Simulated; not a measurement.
# One shape, several levels: CH2NO (SMILES C=N[O])

Aim: a comparison of 6 runs (UHF/STO-3G, UBHLYP/STO-3G, UBLYP/STO-3G, USVWN5/STO-3G, UCCSDT/STO-3G, UCCSDTQ/STO-3G) of CH2NO. 

The results are computed with an electronic-structure code.

58 further runs of the same task are left out: 58 set aside as unsound or not needed.

**1. Starting point**

The species is CH2NO (5 atoms), meant as a doublet with charge 0. SMILES: `C=N[O]`. The H5–C1 distance was set to 2.152 Å, away from the relaxed value. At this shape a bond of the SMILES string is far longer than usual.

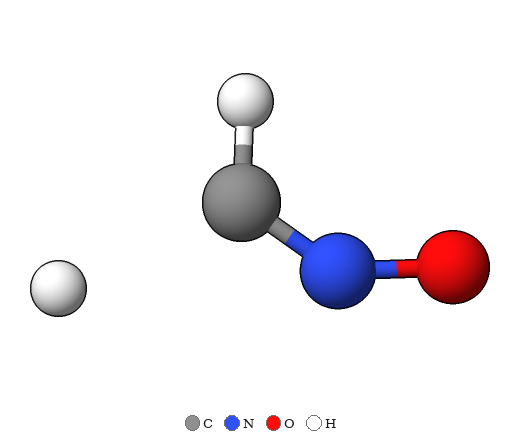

The structure, seen from a chosen angle (carbon grey, nitrogen blue, oxygen red, hydrogen white).

**2. A single-point energy at UHF/STO-3G (run 1)**

File run.yaml:

```yaml
crystal:
  periodic: [false, false, false]
  atoms:
    - {symbol: C, position_ang: [-0.082541, -0.733041, -0.324144]}
    - {symbol: "N", position_ang: [0.929779, -1.175871, 0.258516]}
    - {symbol: O, position_ang: [1.597649, -2.180761, 0.381626]}
    - {symbol: H, position_ang: [-0.695481, -1.333751, -0.992974]}
    - {symbol: H, position_ang: [-0.638170, 1.319140, 0.009570]}
basis:
  gaussian:
    orbitals: STO-3G
magnetization:
  spin_polarized: true
  initial_magnetization: 1
hamiltonian:
  xc: hf
accuracy: high
```

Command:

```sh
dft run run.yaml --threads 1 --pin off --max-ram 2610MiB --events-out events.jsonl --progress --plain --runs-dir runs
```

Log:

```text
Warning: RAYON_NUM_THREADS=1 ignored (pool sized by the plan → 1); use --threads N
Functional definition: HF
  name "HF"
  exchange = exact_x
  correlation = 0
293 factors; integrals over basis functions are off by at most 3.3e-8 eV
mean field evaluation 1: about -4507.2162 eV, gradient 1.9e1 eV
mean field evaluation 2: about -4507.3072 eV, gradient 1.9e1 eV
mean field evaluation 4: about -4510.7882 eV, gradient 5.2e0 eV
mean field evaluation 8: about -4513.3595 eV, gradient 2.9e0 eV
mean field evaluation 16: about -4513.6714 eV, gradient 5.0e-4 eV
mean field evaluation 32: about -4513.2171 eV, gradient 1.6e-1 eV
mean field evaluation 64: about -4512.7322 eV, gradient 3.3e-1 eV
mean field evaluation 96: about -4512.6751 eV, gradient 1.2e-1 eV
mean field evaluation 128: about -4513.5455 eV, gradient 3.5e-2 eV
mean field evaluation 160: about -4512.0109 eV, gradient 1.9e-1 eV
mean field -4513.67135194 eV, -165.8743627075 hartree, gradient 2.2e-8 eV, S^2 1.965682; 7 other end points of the search recorded, 0 dependent functions left out
reference -4513.67135194 eV, -165.8743627075 hartree; 12, 11 occupied and 5, 6 virtual orbitals, 293 factors
Total energy: -4513.67135194 eV, -165.8743627075 hartree
```

It took 0.22 s on 1 thread of Arm Neoverse V2, shared host.

**3. A single-point energy at UBHLYP/STO-3G (run 2)**

File in.yaml:

```yaml
crystal:
  periodic: [false, false, false]
  atoms:
    - {symbol: C, position_ang: [-0.082541, -0.733041, -0.324144]}
    - {symbol: "N", position_ang: [0.929779, -1.175871, 0.258516]}
    - {symbol: O, position_ang: [1.597649, -2.180761, 0.381626]}
    - {symbol: H, position_ang: [-0.695481, -1.333751, -0.992974]}
    - {symbol: H, position_ang: [-0.638170, 1.319140, 0.009570]}
basis:
  gaussian:
    orbitals: STO-3G
accuracy: high
hamiltonian:
  xc: {name: BHLYP}
magnetization:
  spin_polarized: true
  initial_magnetization: 1
```

Command:

```sh
dft run in.yaml --threads 1 --pin off --max-ram 2610MiB --events-out events.jsonl --progress --plain --runs-dir runs
```

Log:

```text
Warning: RAYON_NUM_THREADS=1 ignored (pool sized by the plan → 1); use --threads N
Functional definition: BHLYP
  name "BHLYP"
  parameter a = 0.5
  exchange = (1 - a)*b88_x + a*exact_x
  correlation = lyp_c
293 factors; integrals over basis functions are off by at most 3.3e-8 eV
mean field evaluation 1: about -4531.4064 eV, gradient 1.6e1 eV
mean field evaluation 2: about -4530.8217 eV, gradient 2.0e1 eV
mean field evaluation 4: about -4533.8056 eV, gradient 2.8e0 eV
mean field evaluation 8: about -4534.5115 eV, gradient 3.0e-1 eV
mean field evaluation 16: about -4534.5434 eV, gradient 6.2e-4 eV
mean field evaluation 32: about -4527.7766 eV, gradient 2.3e1 eV
mean field evaluation 64: about -4531.3952 eV, gradient 1.6e1 eV
mean field evaluation 96: about -4534.1337 eV, gradient 9.6e-1 eV
mean field -4534.54338407 eV, -166.6413957405 hartree, gradient 3.2e-8 eV, S^2 1.439465; 4 other end points of the search recorded, 0 dependent functions left out
reference -4534.54340077 eV, -166.6413963543 hartree; 12, 11 occupied and 5, 6 virtual orbitals, 293 factors
Total energy: -4534.54340077 eV, -166.6413963543 hartree
```

Wall time 4.2 s (1 thread of Arm Neoverse V2, shared host); peak memory 0.12 GiB.

Runs 3 to 5 aren't shown in full; the table further down has their settings and results.

**4. A single-point energy at UCCSDTQ/STO-3G (run 6)**

File molecule.yaml:

```yaml
crystal:
  periodic: [false, false, false]
  atoms:
    - symbol: C
      position_ang: [-0.082541, -0.733041, -0.324144]
    - symbol: "N"
      position_ang: [0.929779, -1.175871, 0.258516]
    - symbol: O
      position_ang: [1.597649, -2.180761, 0.381626]
    - symbol: H
      position_ang: [-0.695481, -1.333751, -0.992974]
    - symbol: H
      position_ang: [-0.638170, 1.319140, 0.009570]
basis:
  gaussian:
    orbitals: STO-3G
total_charge: 0
magnetization:
  spin_polarized: true
  initial_magnetization: 1
correlation:
  method: ccsdtq
  frozen_orbitals: {C: 1, H: 0, "N": 1, O: 1}
accuracy: high
scf:
  omitted_lower_state_checks: [cluster_reference, increment]
```

Command:

```sh
dft run molecule.yaml --threads 1 --pin off --max-ram 2610MiB --events-out events.jsonl --progress --plain --runs-dir runs
```

Log:

```text
Warning: RAYON_NUM_THREADS=1 ignored (pool sized by the plan → 1); use --threads N
[... 15 lines left out ...]
3 core orbitals not correlated: weight in the atoms' cores, before any rotation towards them, 1.000 or more for the frozen orbitals, at most 0.000 for the correlated occupied ones
[... 87 lines left out ...]
Total energy: -4518.86077735 eV, -166.0650705739 hartree
Checks for a lower state left out: cluster_reference, increment
```

It took 1.9 min on 1 thread of Arm Neoverse V2, shared host; peak memory 0.55 GiB.

**5. Overview of the runs**

```csv
run,level,frozen core orbitals,energy (Eh),⟨S²⟩,wall time
1,UHF/STO-3G,–,-165.874363,1.966,0.22 s
2,UBHLYP/STO-3G,–,-166.641396,1.439,4.2 s
3,UBLYP/STO-3G,–,-166.691287,0.933,1.3 s
4,USVWN5/STO-3G,–,-165.389917,0.868,0.76 s
5,UCCSDT/STO-3G,3,-166.062687,1.966,1.6 s
6,UCCSDTQ/STO-3G,3,-166.065071,1.966,1.9 min
```

**6. Results**

| quantity | value |
| --- | --- |
| run 6: total energy | -166.06507 Eh |
| run 6: correlation energy (3 core orbitals frozen) | -190.7 mEh |
| run 6: ⟨S²⟩ of the reference determinant | 1.966 |
| run 6: T1 diagnostic | 0.080 |

Below the UHF energy at the same shape and in the same basis (STO-3G): UCCSDT -188.3 mEh; UCCSDTQ -190.7 mEh. Totals of different functionals can't be ranked against each other. In runs 1, 2, 3, 4, 5, 6 the basis is minimal, so the values are rough. Spin contamination of the reference: run 1 ⟨S²⟩ = 1.97, run 5 ⟨S²⟩ = 1.97, run 6 ⟨S²⟩ = 1.97, run 2 ⟨S²⟩ = 1.44, run 3 ⟨S²⟩ = 0.93, run 4 ⟨S²⟩ = 0.87. Where it is this large, the reference is a mixture of spin states, and values that rest on it are in doubt. All runs together took 2.1 min, the longest 1.9 min.
